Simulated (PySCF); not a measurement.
NMR shielding calculation, with input and output: C2H11Ge2N

C2H11Ge2N, computed with GIAO HF/6-311G** NMR shielding, non-relativistic, gas phase (PySCF 2.14.0).

The geometry comes from this level: GFN2-xTB. Figures and captions count atoms from 1; the log counts them from 0 in places.

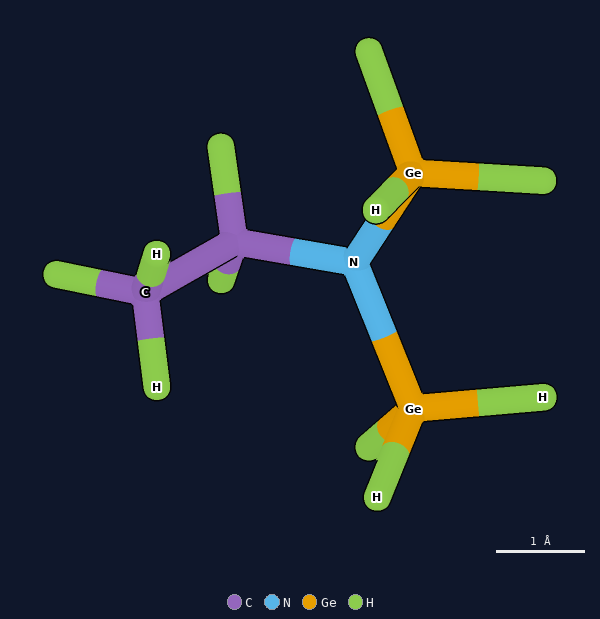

*The input geometry (stick view, seen at a tilt). Sticks mark near contacts.*

Bond lengths as drawn: C–C 1.52 Å, C–H 1.09 to 1.10 Å, C–N 1.45 Å, Ge–H 1.49 to 1.51 Å and Ge–N 1.82 Å.

**The input**
```
{"job": {"kind": "nmr", "xc": "HF", "basis": "6-311G**", "pop": true}, "charge": 0, "multiplicity": 1}
C     -1.804784    -0.217481     0.748982
C     -1.010440     0.161387    -0.494345
N      0.426971     0.153048    -0.287858
Ge     1.258091    -1.469753    -0.225585
Ge     1.152799     1.558470     0.620942
H     -2.872279    -0.194498     0.541937
H     -1.527535    -1.220413     1.075648
H     -1.585306     0.482802     1.555482
H     -1.307487     1.166129    -0.820383
H     -1.247162    -0.541012    -1.303255
H      0.620811    -2.299257    -1.300218
H      1.128020    -2.197048     1.090492
H      2.707374    -1.218253    -0.485328
H      0.990121     1.493212     2.119576
H      2.613192     1.569597     0.307458
H      0.450014     2.782014     0.112528
```

The first line tells a small driver script what to run in PySCF; the rest is the geometry in Å.

Command:
```bash
OMP_NUM_THREADS=1 python <driver script> task.json out
```

**What the program printed**
```
final grid: 118576 points
cycle   1  E = -4287.1600070497  dE = -3.375e+00  |g| = 1.280e+00  |ddm| = 2.954e+00
cycle   2  E = -4287.2294808775  dE = -6.947e-02  |g| = 5.764e-01  |ddm| = 5.681e-01
cycle   3  E = -4287.2502156492  dE = -2.073e-02  |g| = 1.526e-01  |ddm| = 2.390e-01
cycle   4  E = -4287.2523719545  dE = -2.156e-03  |g| = 1.625e-02  |ddm| = 7.291e-02
cycle   5  E = -4287.2524847101  dE = -1.128e-04  |g| = 5.794e-03  |ddm| = 3.140e-02
cycle   6  E = -4287.2524933823  dE = -8.672e-06  |g| = 9.990e-04  |ddm| = 5.579e-03
cycle   7  E = -4287.2524938205  dE = -4.382e-07  |g| = 4.288e-04  |ddm| = 1.921e-03
cycle   8  E = -4287.2524938995  dE = -7.900e-08  |g| = 1.158e-04  |ddm| = 7.971e-04
cycle   9  E = -4287.2524939115  dE = -1.197e-08  |g| = 3.507e-05  |ddm| = 3.858e-04
cycle  10  E = -4287.2524939126  dE = -1.101e-09  |g| = 9.759e-06  |ddm| = 1.184e-04
cycle  11  E = -4287.2524939127  dE = -7.549e-11  |g| = 2.413e-06  |ddm| = 3.323e-05
converged SCF energy = -4287.2524939127

GIAO shielding tensors (ppm)
atom      isotropic    diamagn.    paramagn.     s11        s22        s33       span
  0 C      175.377     243.769     -68.392    161.297    173.051    191.784     30.488
  1 C      149.290     237.797     -88.507    132.479    135.719    179.672     47.193
  2 N      280.519     324.900     -44.381    261.711    264.688    315.157     53.446
  3 Ge    1606.396    2753.932   -1147.537   1499.709   1541.053   1778.424    278.715
  4 Ge    1606.544    2753.833   -1147.288   1499.497   1541.007   1779.130    279.633
  5 H       31.430      30.007       1.424     27.104     27.666     39.521     12.416
  6 H       31.245      30.968       0.277     26.301     31.581     35.853      9.553
  7 H       31.244      30.977       0.267     26.297     31.586     35.849      9.552
  8 H       29.425      31.376      -1.952     23.804     28.440     36.031     12.227
  9 H       29.423      31.337      -1.914     23.799     28.423     36.046     12.247
 10 H       28.278      30.337      -2.059     21.468     23.597     39.769     18.302
 11 H       28.043      30.160      -2.117     21.065     23.649     39.417     18.352
 12 H       28.301      30.360      -2.060     20.766     24.344     39.791     19.025
 13 H       28.051      30.120      -2.068     21.059     23.665     39.430     18.372
 14 H       28.300      30.294      -1.994     20.775     24.338     39.787     19.012
 15 H       28.279      30.283      -2.004     21.462     23.594     39.780     18.317
```

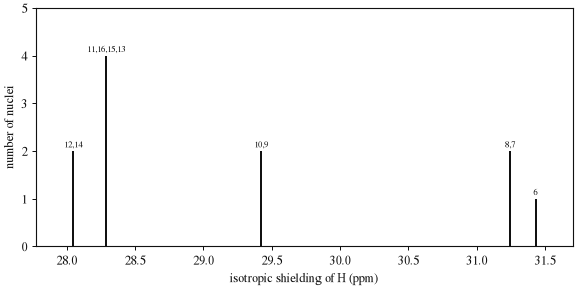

*Isotropic shieldings of the hydrogen nuclei in this fixed geometry, labelled by atom number; shielding grows to the right, so chemical shift grows to the left.*

The least shielded is H12 (28.0 ppm), the most shielded H6 (31.4 ppm).

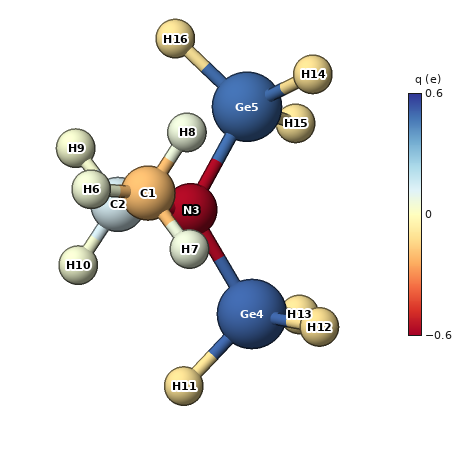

*ESP-fitted charges, as the colour of each atom (ball-and-stick view, seen at a tilt; atoms are numbered from 1 in the order of the input).*

By element: C −0.20 to +0.13, N −0.57, Ge +0.48 to +0.50 and H −0.11 to +0.06 e.

**Summary**

- outcome: converged
- total energy: −4287.252494 hartree
- HOMO: −9.72 eV
- LUMO: 3.25 eV
- dipole moment: 0.60 D
- isotropic shielding, C: 149.3 to 175.4 ppm
- isotropic shielding, N: 280.5 ppm
- isotropic shielding, Ge: 1606.4 to 1606.5 ppm
- isotropic shielding, H: 28.0 to 31.4 ppm
- hardware: 1 CPU thread, shared host
- wall time: 23 s
- peak memory: 0.87 GiB

**Remarks**

Settings chosen away from the usual ones: HF/6-311G**. Spin–orbit coupling is left out, which matters for the heavy atoms.

Hardware used: one thread of Arm Neoverse V2. The machine was shared with other jobs.
